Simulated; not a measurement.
# Electron transmission: Ru chain with a Na atom on top of one atom

The transmission of a Ru chain with a Na atom on top of one atom, at zero bias (PBE). The grey steps count the channels that the perfect lead has open at each energy, the most that could pass. The atoms stand where they were built, without relaxation. Both spins are treated alike.

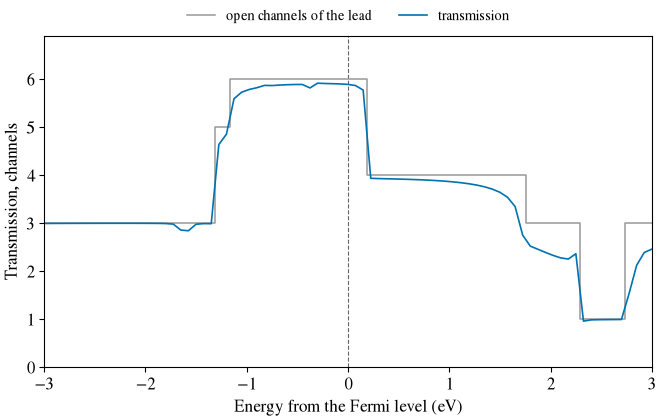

At the Fermi level the lead offers six channels for each spin, of which 5.89 get through. That makes a conductance of 5.89 G₀ (G₀ = 2e²/h). From −1.1 to 1.2 eV over 95 % of what the lead offers passes. The leads are straight, evenly spaced chains, which a free chain of such atoms needn't be.

Values given without a source come from calculations.

Measured cost: 16 min on 2 threads of Intel Xeon 6975P-C (Granite Rapids), shared host (SCF and transmission, PBE, NaRu15, 16 atoms, k-mesh 1×1×3, cutoff 420 eV).
